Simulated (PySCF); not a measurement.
RaN₄H₁₂ (charge +2): single-point calculation

- system: RaN₄H₁₂, charge +2
- method: RKS TPSS, Ra CRENBL with ECP78, N def2-SVP, H def2-SVP; non-relativistic Hamiltonian with a scalar-relativistic core potential; density fitting (PySCF 2.14.0)

It belongs to a series of runs on one base structure; here: finer grid at the relaxed geometry.

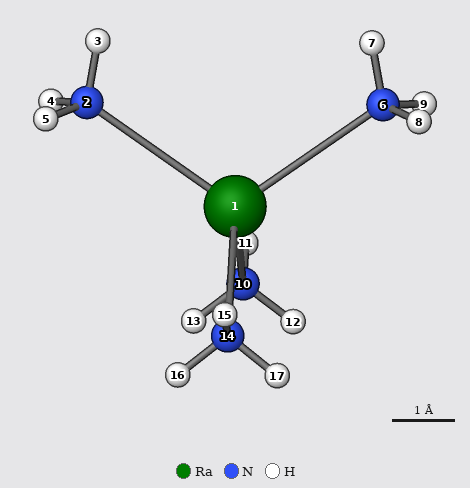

**Figure 1.** The structure (ball-and-stick view, seen at a tilt; atoms are numbered from 1 in the order of the input). Sticks mark near contacts. Bond lengths as drawn: H–N 1.03 Å and N–Ra 2.95 Å.

### The input
```python
mol = gto.M(atom='''
Ra    -0.00000     0.00000     0.00315
N      1.70428     1.70428     1.70330
H      1.57795     1.57795     2.72044
H      2.72072     1.57580     1.57354
H      1.57580     2.72072     1.57354
N     -1.70428    -1.70428     1.70330
H     -1.57795    -1.57795     2.72044
H     -2.72072    -1.57580     1.57354
H     -1.57580    -2.72072     1.57354
N      1.70269    -1.70269    -1.70255
H      2.33836    -2.33836    -1.19426
H      1.19197    -2.33682    -2.33780
H      2.33682    -1.19197    -2.33780
N     -1.70269     1.70269    -1.70255
H     -2.33836     2.33836    -1.19426
H     -1.19197     2.33682    -2.33780
H     -2.33682     1.19197    -2.33780''',
    basis={'Ra': 'CRENBL', 'N': 'def2-SVP', 'H': 'def2-SVP'},
    ecp={'Ra': 'CRENBL'},
    charge=2, spin=0)
mf = dft.RKS(mol, xc='TPSS')
mf.grids.atom_grid = (75, 302)  # f atoms: at least (60, 302), unpruned
mf = mf.density_fit()  # Ra AutoAux, N def2-universal-JKFIT, H def2-universal-JKFIT
mf.conv_tol = 1e-09; mf.max_cycle = 55
mf.kernel(dm0)
```

The script is an equivalent of the set-up of the self-consistent field. The run itself was carried out by a driver, which started from the orbitals of the step before it where there was one and computed the further properties.

Machine: 4 threads of Arm Neoverse V2, 24 GiB of memory available, shared host.

Launch command:
```bash
OMP_NUM_THREADS=4 python <driver script>
```

### Log
```
init E= -249.823843613803
  HOMO = -0.549447564195306  LUMO = -0.303324120098479  gap/eV = 6.69736
cycle= 1 E= -249.823844073641  delta_E= -4.6e-07  |g|= 9.62e-05  |ddm|= 0.0149
  HOMO = -0.549448933759795  LUMO = -0.303319896344206  gap/eV = 6.69751
cycle= 2 E= -249.823844075399  delta_E= -1.76e-09  |g|= 4.86e-05  |ddm|= 0.000743
  HOMO = -0.549448242948256  LUMO = -0.303322501661391  gap/eV = 6.69742
cycle= 3 E= -249.823844075948  delta_E= -5.49e-10  |g|= 2.08e-05  |ddm|= 0.000354
  HOMO = -0.549451847531818  LUMO = -0.303322848851188  gap/eV = 6.69751
Extra cycle  E= -249.823844075772  delta_E= 1.75e-10  |g|= 3.51e-05  |ddm|= 0.000122
converged SCF energy = -249.823844075772
```

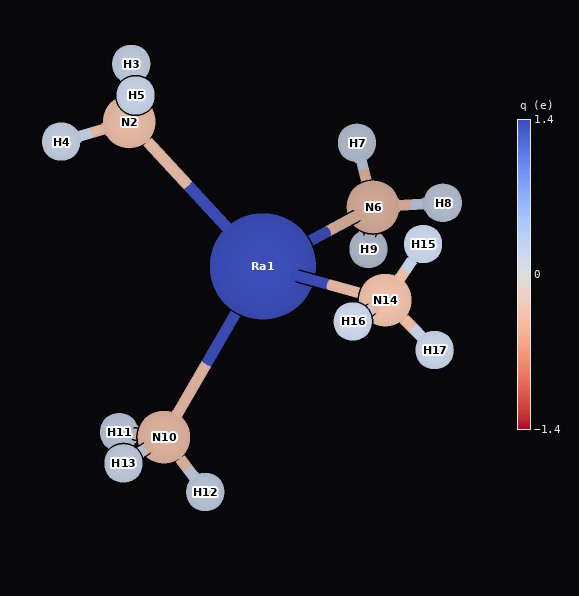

**Figure 2.** Mulliken charges, as the colour of each atom (ball-and-stick view, seen at a tilt; atoms are numbered from 1 in the order of the input). By element: Ra +1.35, N −0.34 and H +0.17 e.

### Summary

```tsv
quantity	value
outcome	converged
total energy	−249.823844 hartree
HOMO	−14.95 eV
LUMO	−8.25 eV
largest force (length of the vector)	0.003 eV/Å
wall time	8.9 s (CPU time 36 s)
peak memory	4.2 GiB
```
